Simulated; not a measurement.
System: C20H28B (C22H28 ring sphere) (doublet).

C20H28B (doublet), 49 atoms.

Geometry: PBE-D4/def2-SVP; not at a stationary point (largest force 0.6 eV/Å).

The calculation used UKS PBE0-D4/def2-TZVP.

### What can the converged electron density, electron localisation function and spin density tell about the bonding?

C–C (1.49 Å): ρ is about 1.8 e/Å³ halfway; the ELF peaks at about 0.95 between the atoms: localised, covalent bonding.
C–B (1.56 Å): the density is about 1.5 e/Å³ at the midpoint; the ELF peaks at about 0.95 between the atoms (localised, covalent bonding).
C–H (1.11 Å): ρ is about 1.9 e/Å³ halfway; the ELF climbs to about 1 towards the hydrogen, as it does in any bond to H (a covalent bond by its length).
C–C (1.56 Å): ρ is about 1.6 e/Å³ halfway; the ELF peaks at about 0.95 between the atoms: a covalent bond.
The unpaired spin (1 electron) lies mostly on C2 (about 0.7), in electrons by Hirshfeld's partition.

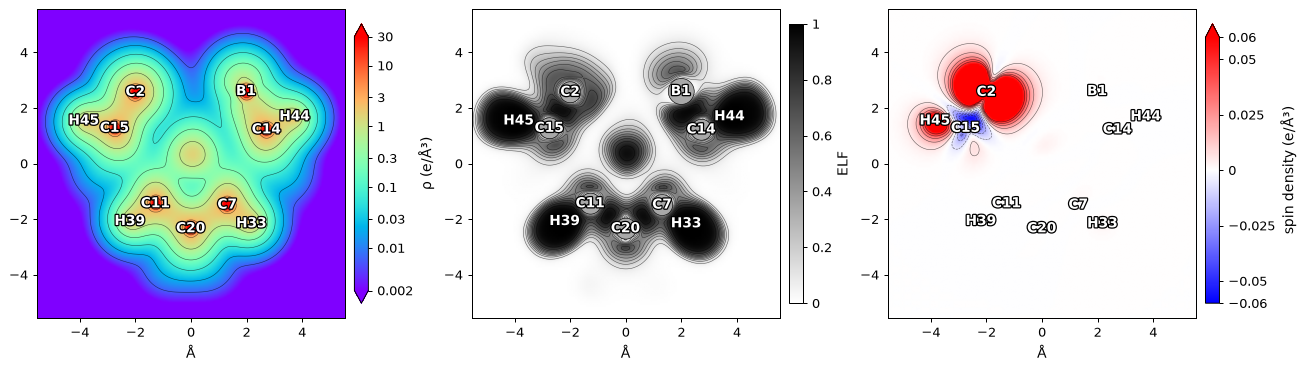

Computed electron density, electron localisation function and spin density on the plane of atoms C20, C7 and H33, in this order. Grey discs cover the atomic cores in the ELF map. 

Timing: the PBE0-D4/def2-TZVP single point behind this (49 atoms in its input) took 20 s of wall time on one NVIDIA H100 GPU, with 2 threads of AMD EPYC 7R13. Launch command: `dft run in.yaml --threads 2 --pin off --events-out ev --progress --plain --max-ram 32768MiB --backend cuda --devices 0, --max-vram 18GiB`. The host and GPU were shared, and the program was a development build.
